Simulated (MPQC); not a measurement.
# HF/def2-SVP run of C4H6O (SMILES C/C=C/C=O)

What is the vertical ionisation energy of C4H6O at HF/def2-SVP? 

Program for the calculation: MPQC 2.3.1.

3 further runs of the same task are left out: 1 that didn't finish, 2 set aside as unsound or not needed.

### Step 1. The system as given

C4H6O has 11 atoms, charge 0, and is taken as a singlet. SMILES: `C/C=C/C=O`. The shape is that of a PBE0-D4/def2-TZVP optimisation. This is one conformer, not always the lowest.

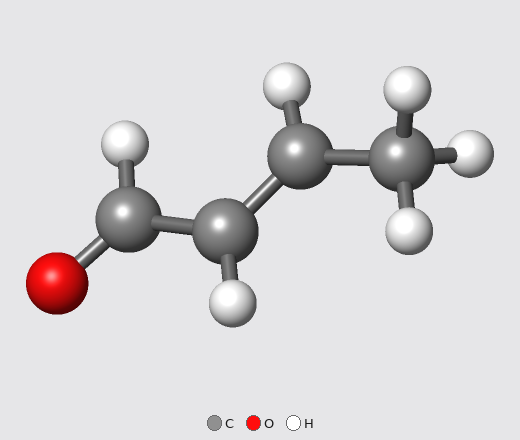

Viewed from a chosen angle; carbon grey, oxygen red, hydrogen white.

### Step 2. A single-point energy at HF/def2-SVP

Contents of input.in:

```
molecule<Molecule>: (
    symmetry = c1
    unit = bohr
    { atoms geometry } = {
        C  [ -0.81749552   0.75691090   3.12543693 ]
        C  [ -0.29504294  -0.53862864   0.69683651 ]
        C  [ 0.51597082   0.56319508  -1.41977013 ]
        C  [ 0.96177611  -0.92987753  -3.69811844 ]
        O  [ 1.69251431  -0.08384715  -5.68329463 ]
        H  [ -0.45914676   2.78273510   3.00882194 ]
        H  [ -2.78419019   0.46404115   3.69624761 ]
        H  [ 0.35035522  -0.03624495   4.63753909 ]
        H  [ -0.60660209  -2.57473295   0.65386414 ]
        H  [ 0.87271332   2.58134699  -1.53617726 ]
        H  [ 0.56914771  -2.98493580  -3.48134795 ]
    }
)
basis<GaussianBasisSet>: (
    name = "def2-SVP"
    molecule = $:molecule
    basisdir = "."
    puream = yes
)
mpqc: (
    checkpoint = no
    savestate = no
    restart = no
    do_energy = yes
    do_gradient = no
    optimize = no
    mole<CLHF>: (
        molecule = $:molecule
        basis = $:basis
        total_charge = 0
        memory = 1000000000
        print_evals = yes
        print_npa = yes
        maxiter = 120
        value_accuracy = 1e-08
        guess_wavefunction<CLHF>: (
            molecule = $:molecule
            total_charge = 0
            memory = 1000000000
            value_accuracy = 1e-3
            basis<GaussianBasisSet>: (
                name = "STO-3G"
                molecule = $:molecule
            )
        )
    )
)
```

The basis set def2-SVP is read from a file made from the Basis Set Exchange's data (not shown).

Command:

```console
mpqc input.in > input.out
```

Output, shortened:

```text
MPQC: Massively Parallel Quantum Chemistry
[...]
      CLSCF::init: total charge = 0
[...]
      nbasis = 31
[...]
      iter     1 energy = -226.2476597029 delta = 3.05203e-01
[...]
  LUMO is    20   A =   0.095451
  total scf energy = -229.6318078072
Value of the MolecularEnergy: -229.6318078072
[...]
      symmetry = c1
[...]
```

It took 50 s on 1 thread of Arm Neoverse N1, shared host; peak memory 0.5 GiB.

### Step 3. The doublet cation

Contents of mol.in:

```
% C4H6O
molecule<Molecule>: (
    symmetry = c1
    unit = bohr
    { atoms geometry } = {
        C  [ -0.81749552   0.75691090   3.12543693 ]
        C  [ -0.29504294  -0.53862864   0.69683651 ]
        C  [ 0.51597082   0.56319508  -1.41977013 ]
        C  [ 0.96177611  -0.92987753  -3.69811844 ]
        O  [ 1.69251431  -0.08384715  -5.68329463 ]
        H  [ -0.45914676   2.78273510   3.00882194 ]
        H  [ -2.78419019   0.46404115   3.69624761 ]
        H  [ 0.35035522  -0.03624495   4.63753909 ]
        H  [ -0.60660209  -2.57473295   0.65386414 ]
        H  [ 0.87271332   2.58134699  -1.53617726 ]
        H  [ 0.56914771  -2.98493580  -3.48134795 ]
    }
)
basis<GaussianBasisSet>: (
    name = "def2-SVP"
    molecule = $:molecule
    basisdir = "."
    puream = yes
)
mpqc: (
    checkpoint = no
    savestate = no
    restart = no
    do_energy = yes
    do_gradient = no
    optimize = no
    mole<UHF>: (
        molecule = $:molecule
        basis = $:basis
        total_charge = 1
        multiplicity = 2
        memory = 1000000000
        print_evals = yes
        print_npa = yes
        maxiter = 120
        value_accuracy = 1e-08
        guess_wavefunction<UHF>: (
            molecule = $:molecule
            total_charge = 1
            multiplicity = 2
            memory = 1000000000
            value_accuracy = 1e-3
            basis<GaussianBasisSet>: (
                name = "MINI (Huzinaga)"
                molecule = $:molecule
            )
        )
    )
)
```

The basis set def2-SVP is read from a file made from the Basis Set Exchange's data (not shown).

Command:

```console
mpqc -o mol.out mol.in
```

Output, shortened:

```text
MPQC: Massively Parallel Quantum Chemistry
[...]
      USCF::init: total charge = 1
[...]
      iter     1 energy = -227.1707094905 delta = 2.96196e-01
[...]
  <S^2>      = 0.787770
  total scf energy = -229.3257257876
Value of the MolecularEnergy: -229.3257257876
[...]
      symmetry = c1
[...]
      nbasis = 100
[...]
    nalpha = 19
    nbeta = 18
[...]
```

It took 99 s on 1 thread of Arm Neoverse N1, shared host; peak memory 0.51 GiB.

### Step 4. Summary of results

Level: HF/def2-SVP.

```
                                          quantity          value
                       singlet C4H6O: total energy  -229.63181 Eh
                        singlet C4H6O: HOMO energy      -10.41 eV
                        singlet C4H6O: LUMO energy        2.60 eV
                      singlet C4H6O: HOMO–LUMO gap       13.00 eV
                      doublet cation: total energy  -229.32573 Eh
                              doublet cation: ⟨S²⟩          0.788
vertical ionisation energy (to the doublet cation)       8.329 eV
```

The vertical ionisation energy comes to 8.33 eV (804 kJ/mol). −ε(HOMO) before ionisation, 10.41 eV, is 2.08 eV above this ionisation energy.
